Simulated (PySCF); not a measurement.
# C6H7P: what the fields show

Input

```
{"job": {"kind": "nmr", "xc": "PBE0", "basis": "pcSseg-1"}, "charge": 0, "multiplicity": 1}
C      2.301122    -0.299008     0.221758
C      0.802630    -0.250783     0.122975
C      0.197519     0.920857    -0.295448
C     -1.169861     1.095441    -0.425538
C     -2.081158     0.090204    -0.143122
C     -1.706694    -1.163679     0.288301
P     -0.078329    -1.696157     0.550083
H      2.754872    -0.093836    -0.747778
H      2.661342     0.453761     0.922894
H      2.635535    -1.277237     0.561218
H      0.842103     1.758290    -0.536699
H     -1.541225     2.053926    -0.760287
H     -3.135716     0.301377    -0.267441
H     -2.482818    -1.893629     0.486921
```

Command:

```sh
OMP_NUM_THREADS=1 python probes_run.py task.json out
```

Geometry: GFN2-xTB.

These are results of PBE0/pcSseg-1, SCF density, gas phase, non-relativistic (PySCF), not measurements.

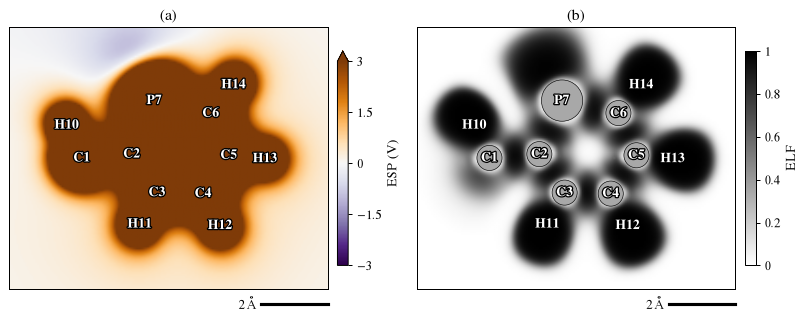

Figure 1. (a) molecular electrostatic potential; (b) ELF on the plane of atoms C2, C1 and H10. Grey discs cover the atomic cores in the ELF map.

What do the fields say about this system?

- Atoms in the plane: C, P and H.
- C–C (1.38 Å): the ELF peaks at about 0.95 between the atoms: a covalent bond.
- C–P (1.73 Å): the ELF peaks at about 0.95 between the atoms; localised, covalent bonding.
- C–H (1.08 Å): the ELF climbs to about 1 towards the hydrogen, as it does in any bond to H; an ordinary covalent bond to hydrogen.
- C–C (1.50 Å): the ELF peaks at about 0.95 between the atoms (a covalent bond).
- The ELF also peaks beside P7, away from the bonds: lone-pair regions.
- In this plane, outside the dense part of the molecule, the potential is most negative (−0.9 V) near P7.

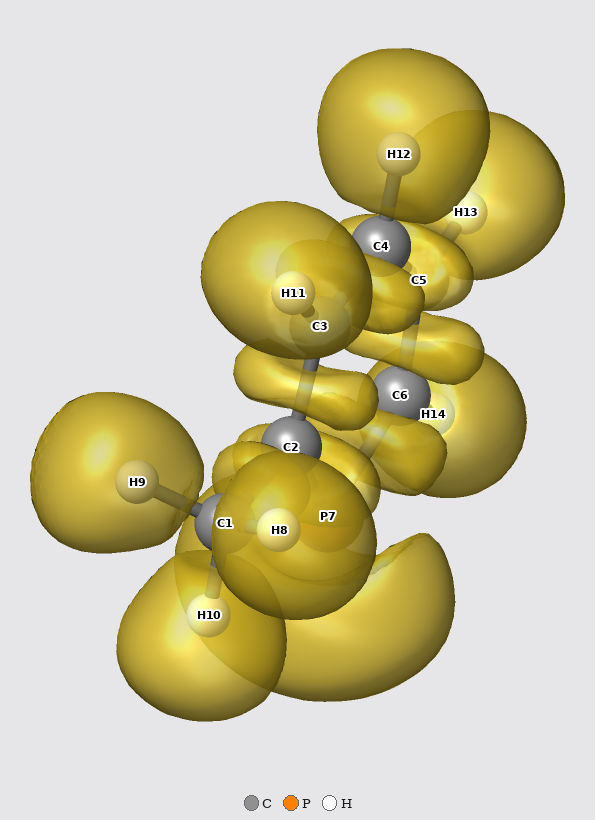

Figure 2. Isosurface of the electron localisation function at 0.75 (yellow), seen at an oblique angle. Only the valence region is drawn (cores and ρ < 0.01 e/Å³ removed).

Describe the localisation domains.

The surface consists of five regions between bonded C–C atoms (shared pairs), two regions between bonded C–P atoms (shared pairs), seven regions around hydrogen nuclei and one lobe on P, pointing away from the bonds (lone pairs).

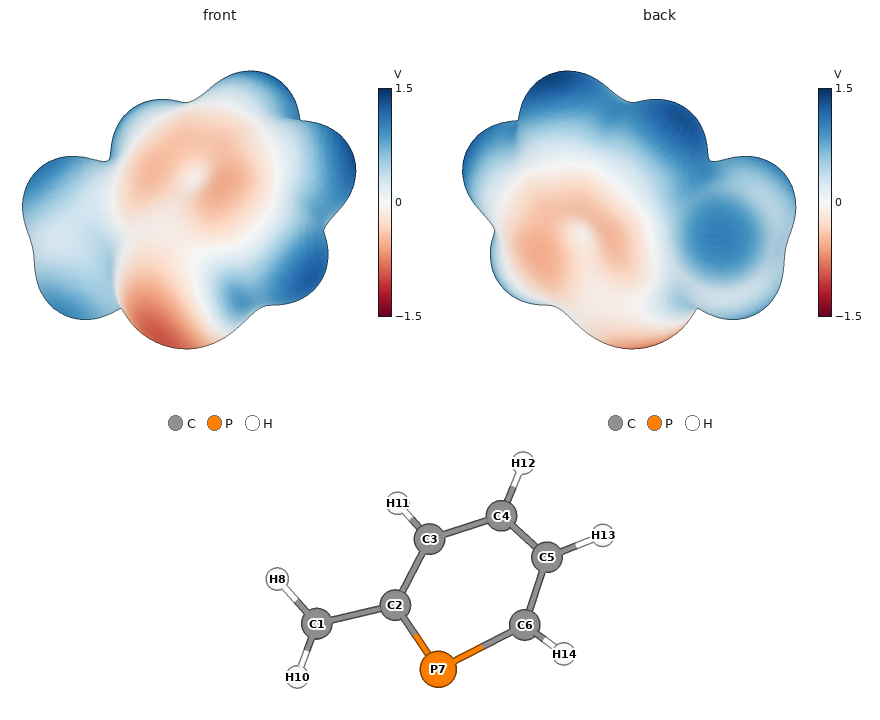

Figure 3. The electrostatic potential painted on the density surface at 0.004 e/bohr³, seen from the front and from behind; the colour scale runs from red (negative) to blue (positive). The bare structure is drawn below in the same view.

Where is the surface potential most negative and most positive?

The most negative region (about −0.9 V) lies over P7, the most positive (about +1.3 V) over H11, H12 and H13.

How polar is the molecule by this calculation?

Its dipole moment is 1.63 D.

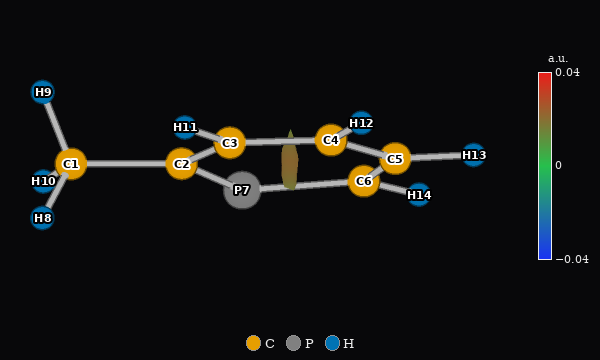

Figure 4. Non-covalent interaction (NCI) plot: the surface where the reduced density gradient is 0.4, for densities under 0.05 a.u., coloured by sign(λ₂)ρ; seen from one side.

Identify the weak interactions.

Inside the ring or cage of C2, C3, C4, C5, C6 and P7: steric crowding (red).

Timing: the PBE0/pcSseg-1 NMR shielding run behind this (14 atoms in its input) took 20 s of wall time on one thread of Arm Neoverse V2, with a peak memory of 0.73 GiB. The host was shared with other jobs.
